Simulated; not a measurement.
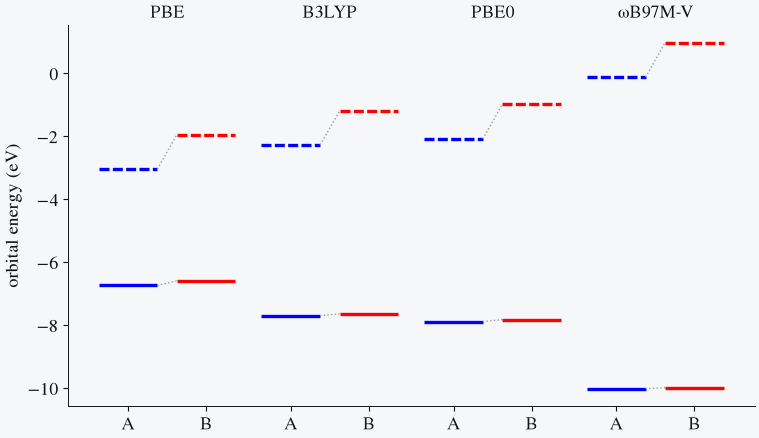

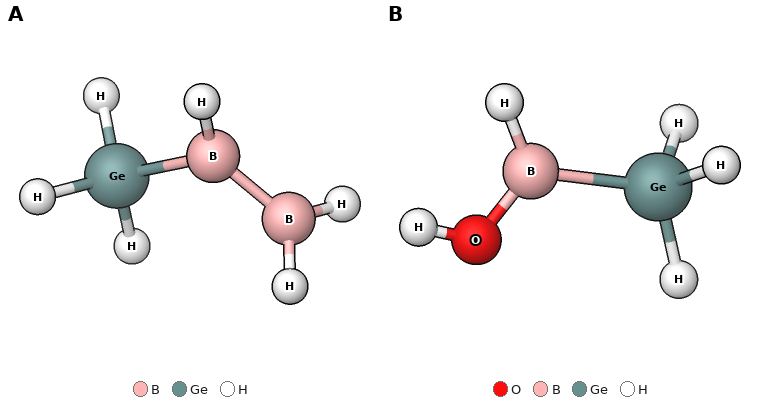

One change: A, B₂GeH₆ (SMILES B[BH][GeH3]), becomes B, BGeH₅O (SMILES O[BH][GeH3]). BH₂ on B is replaced by OH. HOMO (solid) and LUMO (dashed) computed in def2-TZVPP at PBE0-D4/def2-TZVP geometries, both minima by their frequencies, gas phase. Empty levels above zero depend strongly on the basis.

What does the change do to HOMO and LUMO?

Answer. PBE: the HOMO rises by 0.15 eV, the LUMO rises by 1.09 eV, and the separation goes from 3.70 to 4.64 eV. B3LYP: the HOMO rises by 0.06 eV, the LUMO rises by 1.07 eV, and the separation goes from 5.43 to 6.44 eV. PBE0: the HOMO rises by 0.06 eV, the LUMO rises by 1.10 eV, and the separation goes from 5.80 to 6.84 eV. ωB97M-V: the HOMO rises by 0.04 eV, the LUMO rises by 1.10 eV, and the separation goes from 9.90 to 10.97 eV.

Do the functionals agree on the effect?

Answer. They agree on the direction for both levels; the HOMO shift lies between 0.04 and 0.15 eV and the LUMO shift between 1.07 and 1.10 eV, while the separations themselves differ by up to 6.3 eV between functionals.
